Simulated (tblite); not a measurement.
## C6H2BrF3O2: geometry relaxation

System: C6H2BrF3O2.
Method: GFN2-xTB geometry optimisation, gas phase (tblite 0.8.0).

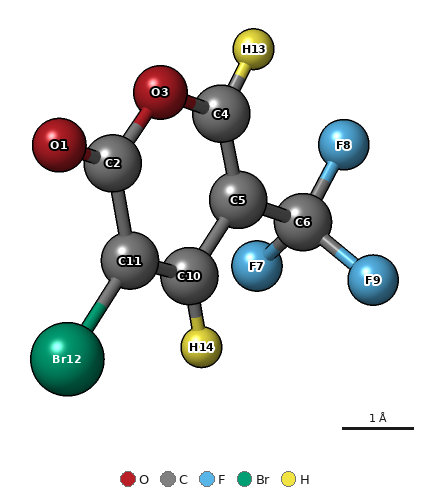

**Figure 1.** The input geometry (ball-and-stick view, seen at a tilt; atoms are numbered from 1 in the order of the input).

**Input**
```
{"job": {"xc": "GFN2-xTB", "basis": "xTB", "kind": "relax"}, "charge": 0, "multiplicity": 1}
O      3.280800    -1.179100     0.049200
C      2.092800    -0.819900     0.034300
O      1.095000    -1.734200     0.259200
C     -0.258100    -1.318200     0.240000
C     -0.651200    -0.065800     0.048700
C     -2.091400     0.372700     0.030000
F     -2.430600     0.927200    -1.161900
F     -2.939600    -0.647000     0.262600
F     -2.322100     1.305500     0.986400
C      0.377400     0.921700    -0.181500
C      1.678500     0.588800    -0.191200
Br     3.006500     1.867800    -0.482200
H     -0.913200    -2.170900     0.442200
H      0.074500     1.950900    -0.358100
```

The first line tells a small driver script what to run in tblite; the rest is the geometry in Å.

Launched with:
```bash
OMP_NUM_THREADS=1 python <driver script> task.json out
```

**What the program printed**
```
step      E/eV     max force
  0   -1095.46534    3.219
  1   -1095.60946    4.208
  2   -1095.71346    1.012
  3   -1095.73025    0.452
  4   -1095.74010    0.225
  5   -1095.74617    0.208
  6   -1095.74883    0.141
  7   -1095.75169    0.140
  8   -1095.75373    0.108
  9   -1095.75501    0.081
 10   -1095.75572    0.066
 11   -1095.75636    0.072
 12   -1095.75698    0.067
 13   -1095.75756    0.060
 14   -1095.75803    0.069
 15   -1095.75838    0.051
 16   -1095.75863    0.037
 17   -1095.75863    0.037
 18   -1095.75873    0.039
 19   -1095.75891    0.041
 20   -1095.75901    0.030
 21   -1095.75918    0.059
 22   -1095.75933    0.055
 23   -1095.75945    0.027
 24   -1095.75955    0.029
 25   -1095.75962    0.028
 26   -1095.75968    0.028
 27   -1095.75974    0.027
 28   -1095.75980    0.023
 29   -1095.75984    0.018
 30   -1095.75987    0.016
 31   -1095.75990    0.013
 32   -1095.75992    0.012
 33   -1095.75994    0.010
 34   -1095.75995    0.007
 35   -1095.75996    0.004
 36   -1095.75996    0.005
 37   -1095.75996    0.004
 38   -1095.75996    0.003
```

**Trajectory as extended XYZ (Å, eV, eV/Å), 12 frames, from step=0 to step=38**
```
14
Properties=species:S:1:pos:R:3:forces:R:3 step=0 energy=-1095.46534
O     3.2808   -1.1791    0.0492   -3.1270   0.7630  -0.0490
C     2.0928   -0.8199    0.0343    2.8140  -0.6040   0.1320
O     1.0950   -1.7342    0.2592   -1.9840   1.5590  -0.2770
C    -0.2581   -1.3182    0.2400    1.9830  -2.4220   0.4830
C    -0.6512   -0.0658    0.0487    0.5270   1.0230  -0.3510
C    -2.0914    0.3727    0.0300   -0.2480   0.1210   0.0690
F    -2.4306    0.9272   -1.1619    0.1310  -0.2970   0.7270
F    -2.9396   -0.6470    0.2626    0.2830   0.4440  -0.1610
F    -2.3221    1.3055    0.9864    0.0230  -0.3850  -0.5420
C     0.3774    0.9217   -0.1815   -0.7780   0.6160  -0.1040
C     1.6785    0.5888   -0.1912   -0.0110  -0.8100   0.1180
Br    3.0065    1.8678   -0.4822    0.0980  -0.1870   0.0200
H    -0.9132   -2.1709    0.4422    0.2710   0.3400  -0.1250
H     0.0745    1.9509   -0.3581    0.0180  -0.1600   0.0610
14
Properties=species:S:1:pos:R:3:forces:R:3 step=3 energy=-1095.73025
O     3.2461   -1.1820    0.0498   -0.4330  -0.1280   0.0280
C     2.1098   -0.8063    0.0356    0.0130   0.0830   0.0290
O     1.0585   -1.7027    0.2526    0.0080   0.2160  -0.0660
C    -0.2232   -1.3394    0.2469    0.0680  -0.3780   0.1280
C    -0.6337   -0.0681    0.0436   -0.1010   0.3390  -0.1050
C    -2.0855    0.3713    0.0323    0.2530  -0.1540   0.0430
F    -2.4287    0.9205   -1.1443    0.0670  -0.0670   0.1450
F    -2.9332   -0.6376    0.2584    0.0800   0.0130  -0.0340
F    -2.3231    1.2979    0.9738    0.0380  -0.0530  -0.0980
C     0.3661    0.9285   -0.1837   -0.1250   0.0510  -0.0400
C     1.6703    0.5705   -0.1881   -0.0530   0.1400  -0.0170
Br    3.0093    1.8598   -0.4812    0.0210  -0.2050   0.0300
H    -0.9065   -2.1662    0.4393    0.2000   0.1330  -0.0610
H     0.0732    1.9532   -0.3573   -0.0360   0.0110   0.0180
14
Properties=species:S:1:pos:R:3:forces:R:3 step=6 energy=-1095.74883
O     3.2224   -1.1965    0.0524    0.0210   0.0010   0.0040
C     2.0990   -0.7936    0.0369   -0.1070  -0.0310  -0.0080
O     1.0575   -1.6893    0.2484   -0.0350  -0.0540   0.0270
C    -0.2194   -1.3398    0.2516   -0.0350   0.1100  -0.0310
C    -0.6315   -0.0652    0.0396    0.0270  -0.0190   0.0280
C    -2.0716    0.3623    0.0353   -0.0940   0.0300  -0.0090
F    -2.4225    0.9150   -1.1347    0.0530  -0.0120  -0.0840
F    -2.9251   -0.6395    0.2564    0.0560  -0.1260   0.0300
F    -2.3190    1.2938    0.9677    0.0650  -0.0040   0.0700
C     0.3590    0.9337   -0.1875   -0.0290   0.1140  -0.0280
C     1.6634    0.5808   -0.1889    0.0450   0.0180   0.0050
Br    3.0135    1.8433   -0.4790    0.1140  -0.0300  -0.0010
H    -0.8946   -2.1631    0.4360    0.0060  -0.0640   0.0080
H     0.0683    1.9576   -0.3564   -0.0860   0.0690  -0.0100
14
Properties=species:S:1:pos:R:3:forces:R:3 step=10 energy=-1095.75572
O     3.2097   -1.1986    0.0534    0.0210   0.0440  -0.0110
C     2.0860   -0.7937    0.0369    0.0070   0.0080   0.0050
O     1.0503   -1.6892    0.2502    0.0060   0.0090   0.0000
C    -0.2242   -1.3334    0.2506   -0.0090  -0.0190  -0.0020
C    -0.6293   -0.0585    0.0399    0.0130   0.0200  -0.0120
C    -2.0717    0.3599    0.0355    0.0470  -0.0080   0.0000
F    -2.4147    0.9091   -1.1396   -0.0460  -0.0240   0.0350
F    -2.9115   -0.6551    0.2591    0.0340   0.0300  -0.0060
F    -2.3107    1.2890    0.9734   -0.0510  -0.0330  -0.0190
C     0.3567    0.9485   -0.1917    0.0010   0.0050   0.0190
C     1.6606    0.5881   -0.1890    0.0030   0.0060  -0.0110
Br    3.0344    1.8293   -0.4778    0.0300  -0.0580   0.0080
H    -0.8887   -2.1670    0.4350   -0.0540   0.0350  -0.0030
H     0.0523    1.9714   -0.3581   -0.0010  -0.0170  -0.0040
14
Properties=species:S:1:pos:R:3:forces:R:3 step=13 energy=-1095.75756
O     3.2098   -1.1906    0.0518    0.0080  -0.0170   0.0030
C     2.0838   -0.7928    0.0372   -0.0280   0.0230  -0.0020
O     1.0479   -1.6893    0.2513    0.0380   0.0040  -0.0070
C    -0.2269   -1.3323    0.2493    0.0450   0.0190   0.0050
C    -0.6260   -0.0551    0.0391   -0.0020  -0.0110  -0.0010
C    -2.0670    0.3589    0.0352   -0.0590   0.0010   0.0070
F    -2.4197    0.9041   -1.1379   -0.0140   0.0100  -0.0050
F    -2.9022   -0.6582    0.2598   -0.0060  -0.0590   0.0050
F    -2.3161    1.2832    0.9740   -0.0130   0.0210   0.0040
C     0.3577    0.9539   -0.1901    0.0090  -0.0100  -0.0120
C     1.6603    0.5893   -0.1902    0.0100   0.0360   0.0020
Br    3.0475    1.8166   -0.4764   -0.0010  -0.0430   0.0050
H    -0.8963   -2.1627    0.4342   -0.0230   0.0470  -0.0120
H     0.0464    1.9746   -0.3595    0.0360  -0.0210   0.0070
14
Properties=species:S:1:pos:R:3:forces:R:3 step=17 energy=-1095.75863
O     3.2090   -1.1869    0.0511   -0.0040  -0.0090   0.0040
C     2.0820   -0.7902    0.0372    0.0330  -0.0170  -0.0010
O     1.0497   -1.6885    0.2511   -0.0210   0.0050  -0.0020
C    -0.2248   -1.3298    0.2492   -0.0120   0.0220   0.0000
C    -0.6248   -0.0530    0.0385   -0.0180   0.0170   0.0040
C    -2.0689    0.3574    0.0359   -0.0080  -0.0160   0.0020
F    -2.4251    0.9017   -1.1367   -0.0110  -0.0050   0.0030
F    -2.8969   -0.6664    0.2607   -0.0090  -0.0210   0.0040
F    -2.3215    1.2813    0.9745   -0.0090  -0.0070  -0.0010
C     0.3587    0.9561   -0.1905   -0.0060   0.0000  -0.0120
C     1.6610    0.5923   -0.1904   -0.0030  -0.0340   0.0130
Br    3.0568    1.8042   -0.4751    0.0210   0.0210  -0.0070
H    -0.9029   -2.1539    0.4321    0.0230   0.0180  -0.0060
H     0.0470    1.9752   -0.3597    0.0240   0.0270  -0.0010
14
Properties=species:S:1:pos:R:3:forces:R:3 step=20 energy=-1095.75901
O     3.2099   -1.1886    0.0515    0.0080  -0.0230   0.0040
C     2.0835   -0.7916    0.0372   -0.0230   0.0060   0.0030
O     1.0482   -1.6880    0.2509    0.0190   0.0030  -0.0030
C    -0.2254   -1.3275    0.2491    0.0070   0.0060  -0.0010
C    -0.6262   -0.0512    0.0387    0.0100   0.0090  -0.0060
C    -2.0704    0.3562    0.0362   -0.0130   0.0050   0.0010
F    -2.4264    0.9010   -1.1363   -0.0200  -0.0100   0.0000
F    -2.8977   -0.6684    0.2611    0.0010  -0.0080   0.0010
F    -2.3227    1.2804    0.9744   -0.0210  -0.0070   0.0060
C     0.3587    0.9564   -0.1917    0.0150   0.0100   0.0020
C     1.6609    0.5903   -0.1894    0.0160   0.0240  -0.0080
Br    3.0581    1.8057   -0.4756   -0.0180  -0.0160   0.0030
H    -0.9011   -2.1524    0.4316   -0.0090   0.0010   0.0000
H     0.0499    1.9775   -0.3599    0.0270  -0.0020  -0.0010
14
Properties=species:S:1:pos:R:3:forces:R:3 step=24 energy=-1095.75955
O     3.2096   -1.1952    0.0531   -0.0090   0.0180  -0.0010
C     2.0847   -0.7928    0.0378    0.0070  -0.0010  -0.0030
O     1.0479   -1.6859    0.2500   -0.0120  -0.0030   0.0050
C    -0.2249   -1.3230    0.2485   -0.0100  -0.0020  -0.0050
C    -0.6263   -0.0464    0.0376    0.0020  -0.0050   0.0010
C    -2.0741    0.3550    0.0367    0.0150   0.0030  -0.0020
F    -2.4346    0.8971   -1.1355   -0.0100  -0.0030   0.0040
F    -2.8973   -0.6736    0.2619    0.0290  -0.0010   0.0000
F    -2.3310    1.2768    0.9759   -0.0110  -0.0060  -0.0020
C     0.3622    0.9586   -0.1926   -0.0090   0.0000   0.0100
C     1.6639    0.5900   -0.1893    0.0000  -0.0110  -0.0020
Br    3.0578    1.8054   -0.4761    0.0230   0.0060  -0.0020
H    -0.9002   -2.1484    0.4306   -0.0150   0.0080   0.0010
H     0.0616    1.9819   -0.3608    0.0000  -0.0030  -0.0030
14
Properties=species:S:1:pos:R:3:forces:R:3 step=27 energy=-1095.75974
O     3.2091   -1.1954    0.0535    0.0040   0.0040   0.0000
C     2.0845   -0.7926    0.0376   -0.0020  -0.0130   0.0020
O     1.0467   -1.6856    0.2502    0.0000  -0.0020   0.0000
C    -0.2257   -1.3222    0.2477   -0.0040   0.0040   0.0020
C    -0.6258   -0.0452    0.0373   -0.0030   0.0150   0.0020
C    -2.0734    0.3552    0.0366   -0.0150  -0.0030   0.0010
F    -2.4387    0.8955   -1.1349    0.0080   0.0040   0.0000
F    -2.8931   -0.6758    0.2623    0.0090  -0.0250   0.0040
F    -2.3352    1.2751    0.9763    0.0100   0.0030  -0.0020
C     0.3633    0.9592   -0.1915    0.0070   0.0060  -0.0090
C     1.6648    0.5895   -0.1898    0.0030   0.0160   0.0000
Br    3.0603    1.8054   -0.4764    0.0040  -0.0110   0.0010
H    -0.9026   -2.1462    0.4304   -0.0110   0.0020  -0.0020
H     0.0652    1.9828   -0.3615   -0.0100  -0.0010   0.0030
14
Properties=species:S:1:pos:R:3:forces:R:3 step=31 energy=-1095.75990
O     3.2088   -1.1955    0.0539   -0.0080  -0.0060   0.0010
C     2.0840   -0.7933    0.0377   -0.0010   0.0070   0.0010
O     1.0452   -1.6853    0.2502    0.0000   0.0040  -0.0020
C    -0.2270   -1.3201    0.2473    0.0050   0.0000   0.0030
C    -0.6253   -0.0424    0.0372    0.0030  -0.0010  -0.0030
C    -2.0743    0.3544    0.0368    0.0120  -0.0040   0.0010
F    -2.4414    0.8942   -1.1343    0.0000  -0.0080   0.0030
F    -2.8880   -0.6818    0.2631    0.0000   0.0080  -0.0020
F    -2.3377    1.2737    0.9764   -0.0010  -0.0060   0.0010
C     0.3649    0.9609   -0.1922   -0.0070   0.0030  -0.0020
C     1.6661    0.5900   -0.1899   -0.0060  -0.0050   0.0020
Br    3.0634    1.8033   -0.4765    0.0040  -0.0080   0.0010
H    -0.9060   -2.1430    0.4296    0.0050   0.0100  -0.0030
H     0.0666    1.9843   -0.3616   -0.0070   0.0060   0.0000
14
Properties=species:S:1:pos:R:3:forces:R:3 step=34 energy=-1095.75995
O     3.2078   -1.1962    0.0542   -0.0010   0.0030   0.0000
C     2.0834   -0.7929    0.0379    0.0010  -0.0060  -0.0010
O     1.0449   -1.6849    0.2500    0.0000  -0.0040   0.0020
C    -0.2267   -1.3191    0.2475    0.0000   0.0020  -0.0040
C    -0.6247   -0.0415    0.0368   -0.0010   0.0010   0.0000
C    -2.0736    0.3537    0.0370   -0.0030   0.0020  -0.0010
F    -2.4419    0.8930   -1.1338    0.0000  -0.0040  -0.0030
F    -2.8863   -0.6833    0.2632   -0.0020   0.0040   0.0010
F    -2.3383    1.2726    0.9766    0.0010  -0.0040   0.0030
C     0.3648    0.9620   -0.1928   -0.0010   0.0030   0.0030
C     1.6658    0.5903   -0.1899   -0.0020   0.0040  -0.0010
Br    3.0649    1.8011   -0.4763    0.0070   0.0000   0.0000
H    -0.9068   -2.1409    0.4290    0.0020  -0.0010   0.0010
H     0.0658    1.9856   -0.3616    0.0000   0.0010  -0.0020
14
Properties=species:S:1:pos:R:3:forces:R:3 step=38 energy=-1095.75996
O     3.2077   -1.1960    0.0543    0.0010   0.0010   0.0000
C     2.0831   -0.7931    0.0379    0.0000   0.0030   0.0000
O     1.0448   -1.6851    0.2502    0.0000   0.0020  -0.0010
C    -0.2267   -1.3189    0.2472   -0.0010   0.0000   0.0000
C    -0.6247   -0.0412    0.0368    0.0000  -0.0010   0.0000
C    -2.0737    0.3536    0.0370    0.0000  -0.0010   0.0000
F    -2.4420    0.8923   -1.1341   -0.0010   0.0010   0.0010
F    -2.8863   -0.6833    0.2633   -0.0020   0.0000   0.0000
F    -2.3384    1.2719    0.9771    0.0000   0.0010  -0.0010
C     0.3648    0.9626   -0.1926    0.0010  -0.0010   0.0000
C     1.6657    0.5905   -0.1900    0.0000  -0.0010   0.0000
Br    3.0660    1.8004   -0.4763    0.0010  -0.0030   0.0000
H    -0.9067   -2.1406    0.4289    0.0000  -0.0010   0.0000
H     0.0657    1.9861   -0.3618    0.0010   0.0000   0.0000
```

**Results in brief**

- outcome: converged
- total energy: −1095.7600 eV
- hardware: 1 CPU thread, shared host
- wall time: 0.53 s
- peak memory: 0.2 GiB

Hardware used: one thread of AMD EPYC. The machine was shared with other jobs.
